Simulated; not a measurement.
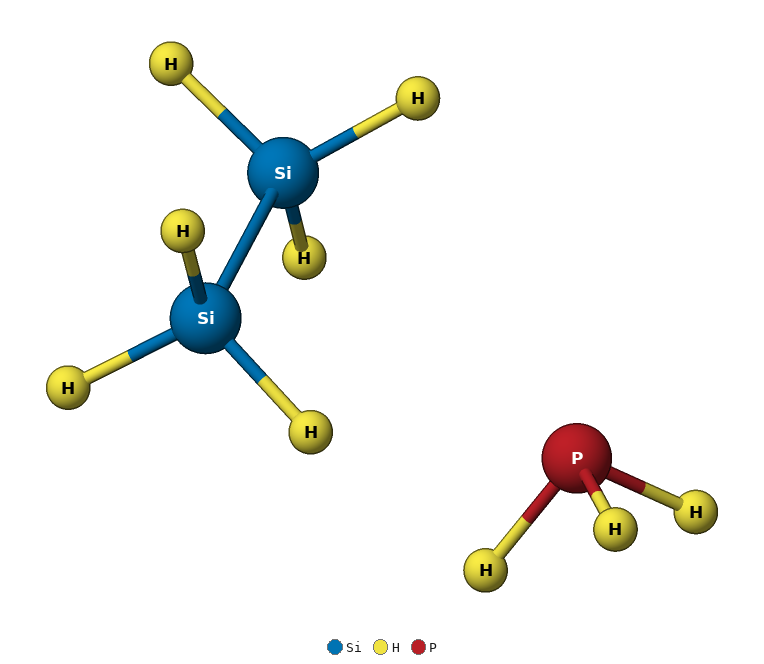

Harmonic vibrations computed with RKS PBE0-D4/def2-TZVP at a stationary point of the same level.

Question: Is this a minimum or a saddle point?

Answer: A minimum: no imaginary frequency, and the lowest mode lies at 35 cm⁻¹.

Question: List the wavenumbers.

Answer: 30 modes: 35, 48, 52, 61, 100, 111, 183, 363, 380, 433, 622, 624, 837, 910, 925, 934, 941, 947, 1001, 1131, 1132, 2206, 2213, 2220, 2221, 2229, 2238, 2414, 2425, 2428 cm⁻¹.

Run time: the PBE0-D4/def2-TZVP vibrational analysis behind this (12 atoms in its input) needed 2 min on 4 threads of Intel Xeon Platinum 8259CL. The host was shared with other jobs. The program was a development build.
